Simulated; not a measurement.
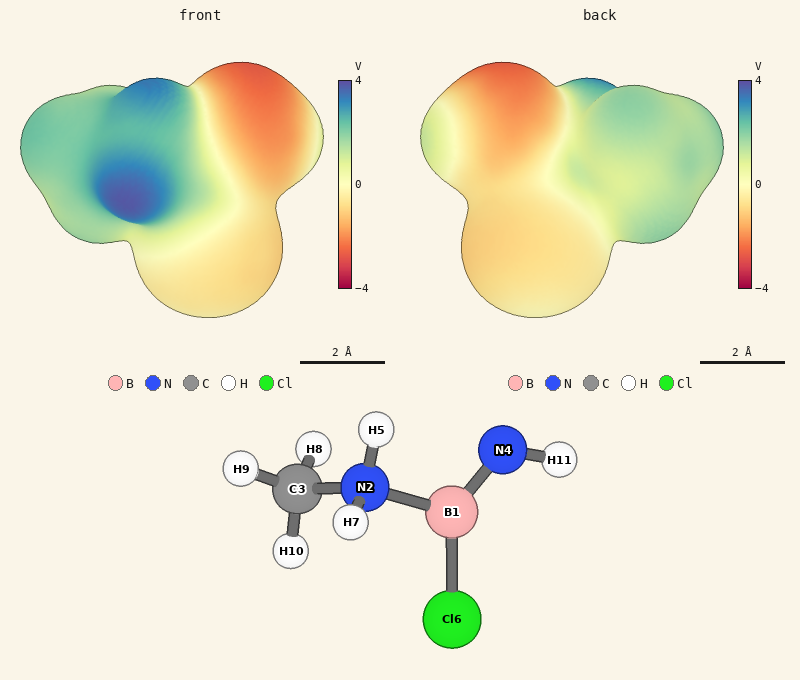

*CH$_{6}$BClN$_{2}$. The molecular electrostatic potential painted on the density surface at 0.004 e/bohr³, seen from the front and from behind; red is negative and blue positive. The bare structure is drawn below in the same view.*

The product side of a reaction path; geometry: PBE0-D4/def2-TZVP.

These are results of RKS PBE0-D4/def2-TZVPP, not measurements.

```yaml
atoms:
  - { symbol: B, position_ang: [0.3544, -0.7498, 0.8443] }
  - { symbol: N, position_ang: [-0.2878, 0.5732, 0.2332] }
  - { symbol: C, position_ang: [-0.5059, 0.5464, -1.2259] }
  - { symbol: N, position_ang: [1.5914, -0.5678, 1.2718] }
  - { symbol: H, position_ang: [0.4186, 1.2638, 0.4865] }
  - { symbol: Cl, position_ang: [-0.8432, -2.0999, 0.7502] }
  - { symbol: H, position_ang: [-1.1555, 0.8083, 0.7100] }
  - { symbol: H, position_ang: [0.4488, 0.3369, -1.7052] }
  - { symbol: H, position_ang: [-0.8987, 1.5005, -1.5777] }
  - { symbol: H, position_ang: [-1.2055, -0.2548, -1.4556] }
  - { symbol: H, position_ang: [2.0835, -1.3565, 1.6685] }
```

> Where is the surface potential most negative and most positive?

The most negative region (about −2.6 V) lies over N4, the most positive (about +3.7 V) over H7. N4 is a likely acceptor of a hydrogen bond.

Timing: a run of the PBE0-D4/def2-TZVPP calculation behind this (11 atoms in its input) took 2.9 s of wall time on 4 threads of Arm Neoverse V2. The command was `dft run in.yaml --threads 4 --pin off --events-out ev --progress --plain --max-ram 9574MiB`. The host was shared with other jobs. The program was a development build.
